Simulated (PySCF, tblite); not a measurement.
# C5H14AlAsO: geometry, infrared bands and NMR shifts, part 2 of 2

tblite 0.8.0 and PySCF 2.14.0. Atoms count from 0. The steps go on from the part before.

**4. NMR shieldings: PBE0/pcSseg-1**

The job: settings as JSON, then the geometry in Å.

```
{"job": {"kind": "nmr", "xc": "PBE0", "basis": "pcSseg-1"}, "charge": 0, "multiplicity": 1}
C     -1.447708    -3.392195    -0.775880
O     -0.692454    -2.218285    -0.769489
Al     0.231628    -0.850043    -0.788211
As    -1.352177     0.842205     0.470082
C     -1.203454     2.721268    -0.083715
C      1.918766    -0.551945     0.228012
C      2.288685     0.912689     0.100715
C      1.966545     0.349436     1.438126
H     -2.226509    -3.343335    -0.009489
H     -0.807086    -4.253838    -0.571886
H     -1.920573    -3.528297    -1.751885
H      0.031525     0.041715    -2.053122
H     -2.582889     0.550984    -0.312315
H     -2.171762     1.101865     1.709208
H     -0.811300     2.752492    -1.100743
H     -0.503745     3.244176     0.570466
H     -2.168295     3.226768    -0.054844
H      2.780415    -1.218229     0.172844
H      1.548188     1.565437    -0.360335
H      3.308666     1.197784    -0.113939
H      2.774039     0.218964     2.145936
H      1.029086     0.649770     1.909616
```

Method: GIAO PBE0/pcSseg-1 NMR shielding, non-relativistic, gas phase.

Output:

```text
coarse grid: 79376 points
cycle   1  E = -2751.3220464307  dE = -9.456e-02  |g| = 1.093e+00  |ddm| = 4.130e+00
cycle   2  E = -2751.0480443220  dE =  2.740e-01  |g| = 1.536e+00  |ddm| = 2.342e+00
cycle   3  E = -2751.4705530906  dE = -4.225e-01  |g| = 2.918e-01  |ddm| = 1.835e+00
cycle   4  E = -2751.4840060181  dE = -1.345e-02  |g| = 8.486e-02  |ddm| = 2.660e-01
cycle   5  E = -2751.4852285668  dE = -1.223e-03  |g| = 2.053e-02  |ddm| = 8.437e-02
cycle   6  E = -2751.4853340258  dE = -1.055e-04  |g| = 4.911e-03  |ddm| = 2.276e-02
cycle   7  E = -2751.4853385739  dE = -4.548e-06  |g| = 9.912e-04  |ddm| = 4.642e-03
final grid: 167424 points
cycle   8  E = -2751.4854453309  dE = -6.393e-08  |g| = 1.157e-03  |ddm| = 3.377e-03
cycle   9  E = -2751.4854451617  dE =  1.692e-07  |g| = 1.485e-03  |ddm| = 2.391e-03
cycle  10  E = -2751.4854455851  dE = -4.234e-07  |g| = 1.161e-04  |ddm| = 1.355e-03
cycle  11  E = -2751.4854455876  dE = -2.490e-09  |g| = 2.400e-05  |ddm| = 1.150e-04
cycle  12  E = -2751.4854455876  dE = -6.730e-11  |g| = 7.460e-06  |ddm| = 2.536e-05
converged SCF energy = -2751.4854455876

GIAO shielding tensors (ppm)
atom      isotropic    diamagn.    paramagn.     s11        s22        s33       span
  0 C      131.065     237.416    -106.351    103.870    105.121    184.204     80.334
  1 O      307.673     403.848     -96.175    254.876    310.841    357.303    102.427
  2 Al     441.988     796.483    -354.496    393.110    426.226    506.628    113.518
  3 As    1721.984    2881.251   -1159.267   1600.738   1719.043   1846.170    245.432
  4 C      187.233     249.160     -61.928    181.736    185.020    194.942     13.206
  5 C      194.809     253.626     -58.817    158.204    190.856    235.368     77.164
  6 C      187.133     255.091     -67.958    160.463    176.566    224.369     63.906
  7 C      177.358     253.603     -76.245    147.640    167.831    216.604     68.964
  8 H       27.606      28.528      -0.922     22.643     25.671     34.503     11.860
  9 H       27.370      26.775       0.594     22.607     24.984     34.519     11.912
 10 H       27.410      26.814       0.596     22.853     24.732     34.644     11.791
 11 H       27.405      31.600      -4.195     24.634     25.771     31.810      7.177
 12 H       28.561      32.389      -3.828     21.426     23.619     40.639     19.212
 13 H       27.796      31.055      -3.259     20.790     22.236     40.362     19.572
 14 H       30.521      30.555      -0.034     25.082     28.646     37.834     12.752
 15 H       30.898      29.873       1.025     25.250     29.054     38.389     13.139
 16 H       30.320      27.754       2.565     23.374     27.290     40.295     16.921
 17 H       32.468      31.564       0.903     25.287     27.661     44.455     19.167
 18 H       32.256      34.341      -2.084     24.576     30.650     41.543     16.966
 19 H       31.247      31.029       0.218     24.464     26.537     42.742     18.278
 20 H       31.006      30.627       0.379     24.340     26.411     42.267     17.927
 21 H       31.808      34.014      -2.206     24.091     30.864     40.470     16.379
```

Run time: 2.2 min. Hardware: 1 thread of Arm Neoverse N1, shared host; peak memory 1.1 GiB.

The references, computed at this level on geometries of the same kind, shield at (ppm): 1H TMS 31.72, 13C TMS 186.9, 17O H2O 336.1, 27Al AlH4- 490.0, 75As AsH3 1989. Their shielding less the atom's gives the shift. The references are single molecules in the gas phase, so shifts against H2O, NH3, PH3, H3PO4 or CFCl3 are not on the usual liquid scales and can be off by tens of ppm. Shifts against hydride references such as AlH4− lie on their own scale. Atoms listed in one row are averaged.

| atoms | environment | σ (ppm) | δ (ppm) |
| --- | --- | --- | --- |
| C0 | methyl carbon bonded to O | 131.1 | 55.9 |
| C7 | three-membered-ring carbon | 177.4 | 9.6 |
| C6 | three-membered-ring carbon | 187.1 | -0.2 |
| C4 | methyl carbon bonded to As | 187.2 | -0.3 |
| C5 | three-membered-ring carbon | 194.8 | -7.9 |
| H11 | hydrogen on an aluminium bonded to C, As, O | 27.41 | 4.31 |
| H8, H9, H10 | hydrogen on a methyl carbon bonded to O | 27.46 | 4.26 |
| H13 | hydrogen on an arsenic bonded to C, Al | 27.80 | 3.92 |
| H12 | hydrogen on an arsenic bonded to C, Al | 28.56 | 3.16 |
| H14, H15, H16 | hydrogen on a methyl carbon bonded to As | 30.58 | 1.14 |
| H20 | hydrogen on a three-membered-ring carbon | 31.01 | 0.71 |
| H19 | hydrogen on a three-membered-ring carbon | 31.25 | 0.47 |
| H21 | hydrogen on a three-membered-ring carbon | 31.81 | -0.09 |
| H18 | hydrogen on a three-membered-ring carbon | 32.26 | -0.54 |
| H17 | hydrogen on a three-membered-ring carbon | 32.47 | -0.75 |
| O1 | oxygen bonded to C, Al | 307.7 | 28.4 |
| Al2 | aluminium bonded to C, As, O, H | 442.0 | 48.0 |
| As3 | arsenic bonded to C, Al, 2 H | 1722 | 267 |

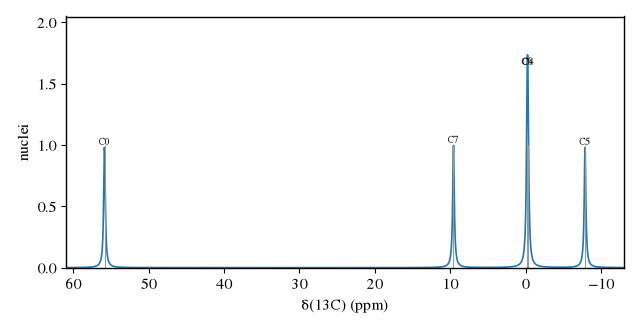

13C lines at the computed shifts, without couplings. Lines are broadened to a width of 0.25 ppm (Lorentzian).

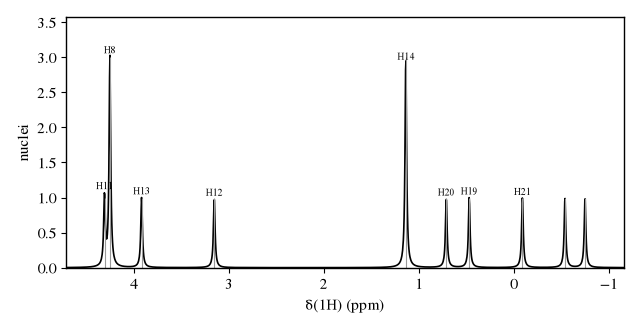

1H lines at the computed shifts, without couplings. Lines are broadened to a width of 0.02 ppm (Lorentzian).

The run also stored atomic charges by several schemes (e):

| atoms | Mulliken | IAO | Hirshfeld | ESP fit |
| --- | --- | --- | --- | --- |
| C0 | 0.04 | -0.17 | -0.04 | -0.16 |
| O1 | -0.77 | -0.66 | -0.31 | -0.44 |
| Al2 | 1.13 | 0.82 | 0.40 | 0.74 |
| As3 | -0.19 | 0.39 | 0.29 | 0.20 |
| C4 | -0.42 | -0.60 | -0.15 | -0.34 |
| C5 | -0.56 | -0.49 | -0.20 | -0.55 |
| C6 | -0.25 | -0.28 | -0.10 | -0.10 |
| C7 | -0.23 | -0.27 | -0.10 | -0.42 |

ESP fit charges:

C0 -0.16; O1 -0.44; Al2 0.74; As3 0.20; C4 -0.34; C5 -0.55; C6 -0.10; C7 -0.42; H8 0.08; H9 0.10; H10 0.09; H11 -0.29; H12 0.00; H13 0.02; H14 0.12; H15 0.13; H16 0.10; H17 0.22; H18 0.04; H19 0.11; H20 0.19; H21 0.13

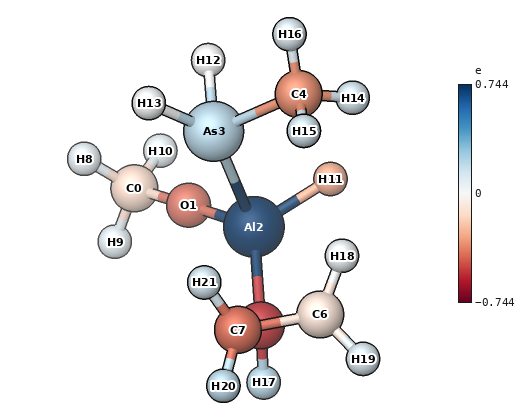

ESP fit charges, as colours on the atoms.

Mayer bond orders: C0–O1 0.91, O1–Al2 0.90, Al2–As3 0.18, As3–C4 1.04, Al2–C5 0.73, C5–C6 0.93, C6–C7 0.97, C7–C5 0.98.

Ring of atoms C5, C6, C7: NICS(0) -45.9, NICS(1) -9.5, NICS(1)zz -28.0 ppm (means of both faces; NICS(1) differs between them: -10.6 and -8.5).

In rings of three or four atoms NICS is ruled by the nearby σ bonds, so it says little on aromaticity.

Orbitals, density, ELF and potential are computed afterwards from the orbital file.

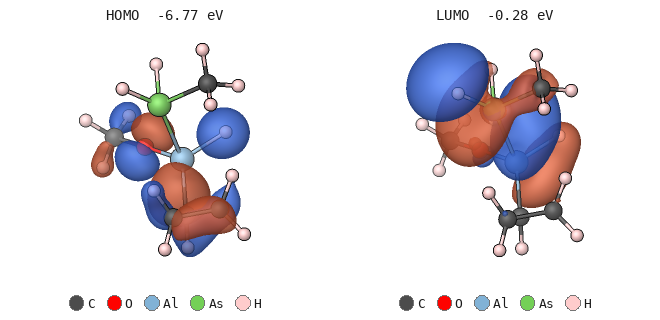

PBE0/pcSseg-1 orbitals near the gap, drawn at the value that encloses 70 % of each; the two colours are the two signs.

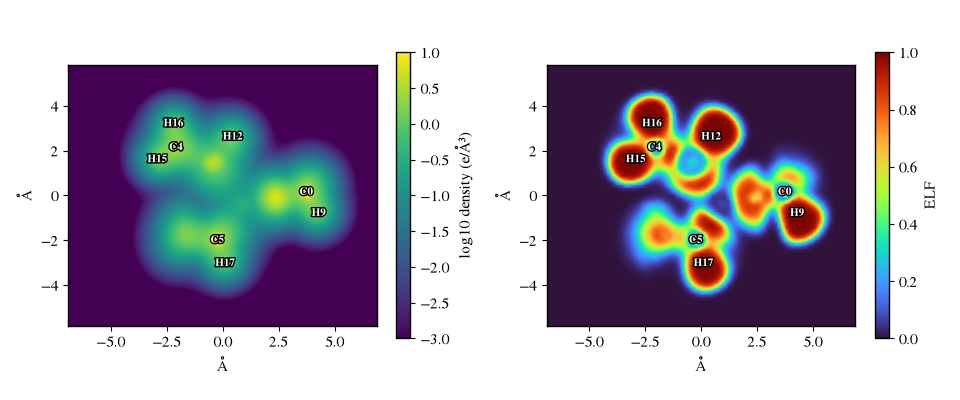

Density (left) and ELF (right) in a plane through or near 8 of the atoms.

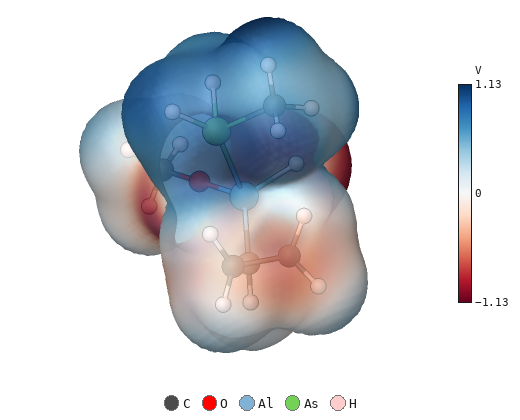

The potential that a unit positive charge feels on the 0.002 e/bohr³ surface, from -1.06 to 1.13 V.

**5. Summary of results**

What follows sums up all 2 parts.

```
                                                              quantity                                                              value
                             strongest single infrared mode (GFN2-xTB)                                              1866 cm⁻¹, 811 km/mol
                                          zero-point energy (GFN2-xTB)                                                     105.3 kcal/mol
                                13C shifts against TMS (PBE0/pcSseg-1)                                    55.9, 9.6, -0.2, -0.3, -7.9 ppm
1H shifts against TMS (PBE0/pcSseg-1, means over atoms taken as alike)  4.31, 4.26, 3.92, 3.16, 1.14, 0.71, 0.47, -0.09, -0.54, -0.75 ppm
                                17O shifts against H2O (PBE0/pcSseg-1)                                                           28.4 ppm
                             27Al shifts against AlH4- (PBE0/pcSseg-1)                                                           48.0 ppm
                              75As shifts against AsH3 (PBE0/pcSseg-1)                                                            267 ppm
                                 surface potential, least and greatest                                                 -1.06 V and 1.13 V
```

**Reading.** Relaxing lowered the energy by 2.384 eV in 285 steps; the close pair that moved most is Al2–As3, from 2.415 to 2.637 Å. All 60 modes are real, so the xTB geometry is a minimum. The strongest single mode, at 1866 cm⁻¹, moves mainly H13. Unscaled tight-binding wavenumbers are off by several per cent, some by more. Its intensities can rank the bands wrongly. C0 (methyl carbon bonded to O) lies farthest downfield among carbon, at 55.9 ppm; deshielded by the electronegative neighbour. At PBE0/pcSseg-1: The largest span, 245 ppm, is at As3, where the paramagnetic term is -1159 ppm. Spin-orbit coupling is left out, which matters for shieldings and couplings at and beside the heavy atoms.
